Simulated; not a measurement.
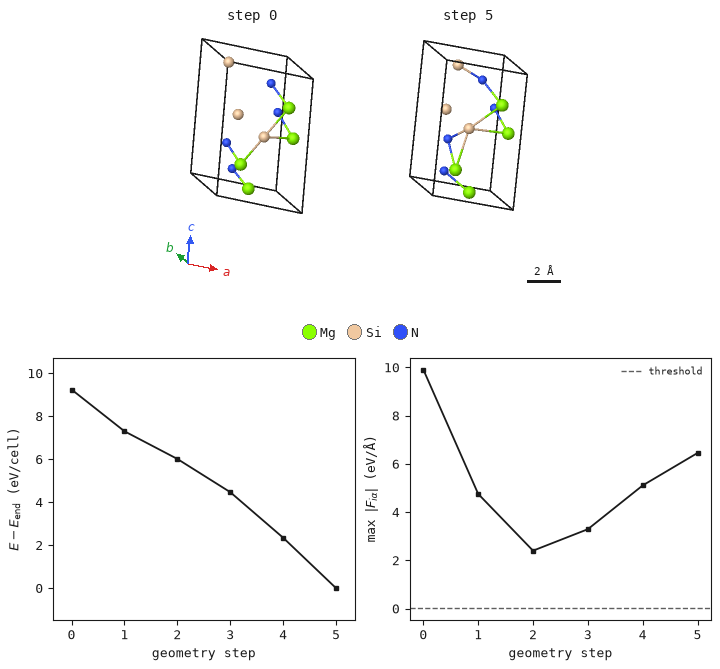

First and last geometry of a relaxation of solid Mg$_{2}$SiN$_{2}$ (a generated structure, set up in P1) (coarse preliminary run), with the history of the run. Style: ball-and-stick. Shown: the cell of the calculation, reduced to other axes, slightly off an axis. Lengths and directions refer to the drawn axes.

Computed with DFT PBE, scalar-relativistic, plane waves, PAW.

Input file:
```yaml
crystal:
  lattice:
    - [0.040051307, -5.41729745, 0.0432843529]
    - [2.6271483768, -2.6980641239, -3.8127078097]
    - [8.0918906467, -2.7993359401, 4.0330993613]
  atoms:
    - { symbol: Mg, position: [0.463381798, 0.0246138903, -0.027727134] }
    - { symbol: Mg, position: [0.0294166909, 0.4788341963, 0.5221531203] }
    - { symbol: Mg, position: [0.7043380965, 0.2794855533, 0.253594341] }
    - { symbol: Mg, position: [0.2534237721, 0.7611470554, 0.7365581229] }
    - { symbol: Si, position: [0.5004091982, 0.5107405268, 0.4984197219] }
    - { symbol: Si, position: [0.9787664887, -0.0002669069, 1.0070178891] }
    - { symbol: "N", position: [0.6147461996, 0.6554623956, 0.1277927523] }
    - { symbol: "N", position: [0.1308263776, 0.1008634041, 0.6281432196] }
    - { symbol: "N", position: [0.9078434896, 0.8559646451, 0.3857354142] }
    - { symbol: "N", position: [0.4168478889, 0.33315524, 0.8683125526] }
basis:
  ecutwfc: 420
kpoints:
  mp_grid: { grid: [6, 6, 6] }
hamiltonian:
  xc: pbe
scf:
  occupations: { method: gaussian, width: 0.2 }
  lower_state_search: "off"
output:
  forces: true
  stress: true
  eigenvalues: true
relax:
  adjacent_minimum: "off"
  f_tol: 0.025
  max_steps: 60
  cell: { stress_tol: 0.25 }
```

Command:
```bash
dft run input.yaml --threads 1 --pin off --max-ram 2560MiB --backend cpu --events-out ev --progress --plain --runs-dir out
```

Did the run converge, and what did it change?

The run was cut off at its time limit before the relaxation converged, so the last structure is only a point on the way. After 5 geometry steps the energy has fallen by 9.246 eV per cell of the calculation. The largest force component goes from 9.9 to 6.5 eV/Å. The pressure goes from 1.49 to −1.16 GPa. The atom that moves furthest relative to the cell is Si6 (0.82 Å roughly along [3 2 −1]). Largest moves by element: Si 0.82 Å, Mg 0.48 Å, N 0.43 Å. The drawn cell changes as follows: a 5.359 → 5.016 Å (−6.4 %), b 5.381 → 5.005 Å (−7.0 %), c 9.360 → 9.439 Å (+0.8 %), α 104.4° → 105.7°, β 91.3° → 89.4°, γ 119.4° → 117.1°; the volume changes by −10.3 %. Some distances before and after: Si6–N7 3.123 → 1.796 Å, Si5–N8 3.118 → 2.002 Å, Si6–N10 3.151 → 2.445 Å, Mg4–N10 2.173 → 1.725 Å. New bonds form: Si6–N7 (3.12 → 1.80 Å). Bond angles that change, for instance: N7–Mg1–N10 161.2° → 113.9°, Mg3–Si6–Mg4 174.7° → 140.3°, Mg1–N7–Mg3 165.7° → 133.0°. The space group stays P1 (No. 1). The run took 9.7 min on 1 thread of Arm Neoverse V2, on a shared host, peak memory 0.96 GiB.
